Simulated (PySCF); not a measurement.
```xyz
19
charge 0, multiplicity 1
C    -1.3091   -1.3374   -1.1822
Si   -0.6332    0.0241   -0.0372
C    -1.4272   -0.0569    1.6904
C    -0.8098    1.7532   -0.8160
C     1.2229   -0.2891    0.1805
N     1.7914   -1.3451    0.6698
N     3.1240   -1.1471    0.6368
C     3.3063    0.0220    0.1285
O     2.1526    0.6280   -0.1863
H    -2.3832   -1.2429   -1.3099
H    -0.8565   -1.2958   -2.1689
H    -1.1085   -2.3217   -0.7705
H    -2.5043    0.0675    1.6322
H    -1.2276   -1.0149    2.1607
H    -1.0421    0.7181    2.3472
H    -0.3121    1.8100   -1.7800
H    -0.3803    2.5234   -0.1816
H    -1.8547    2.0030   -0.9720
H     4.2414    0.5108   -0.0491
```

Work out the structure from the coordinates.

Formula C5H10N2OSi. As SMILES it reads `C[Si](C)(C)c1nnco1`. Independent rings (smallest set): 1 of 5 members, 1 of them aromatic. The point group is Cs. Coordination: 3 C tetrahedral; 1 Si tetrahedral; 2 C trigonal planar; 2 N bent; 1 O bent.

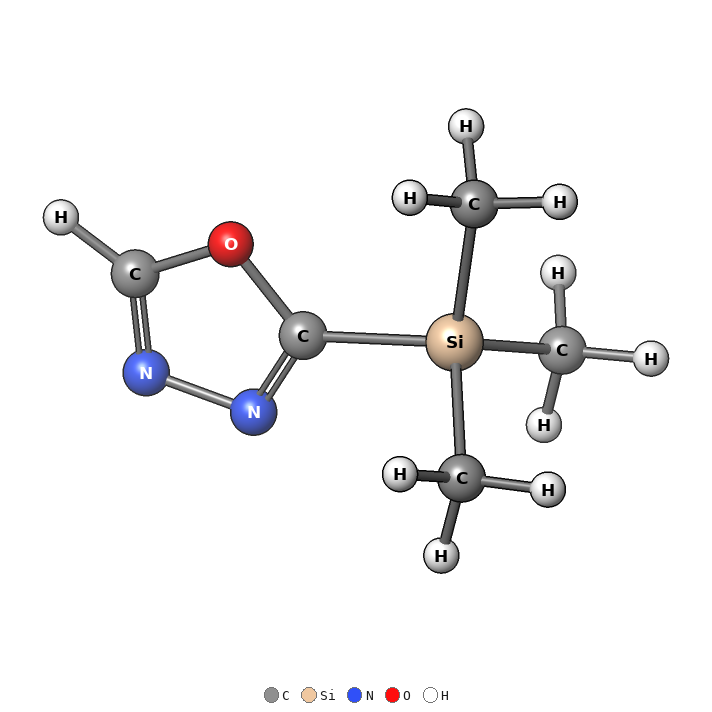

(Drawn from a calculation with PySCF.)

Timing: the PBE0/pcSseg-1 NMR shielding run behind this (19 atoms in its input) took 96 s (wall time) on one thread (processor not recorded).
